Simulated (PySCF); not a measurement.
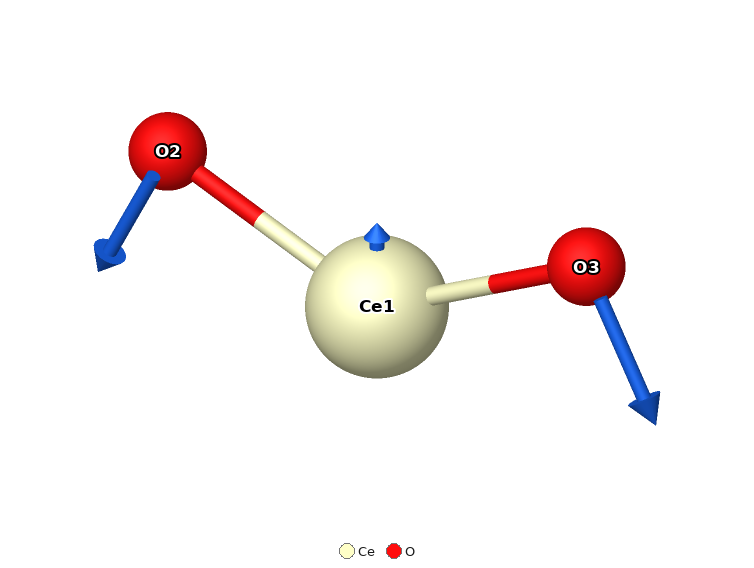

The arrows show one normal mode. The species is neutral and a spin singlet. Harmonic vibrations computed with RKS-based PBE, Ce def2-TZVP with ECP28, O def2-TZVP; scalar-relativistic core potentials; density fitting (PySCF 2.14.0) at a stationary point of the same level.

> Describe the motion.

Mostly O–Ce–O bending.

> At what wavenumber does it lie?

98 cm⁻¹, symmetry a1 in C2v, infrared intensity 43 km/mol; it is mode 1 of 3 counted from the lowest.

The search tried a few shapes and spins; others may lie lower.

Timing: the PySCF run behind this (3 atoms in its input) needed 57 s on 4 threads of Arm Neoverse V2. The host was shared with other jobs, which can slow a run.
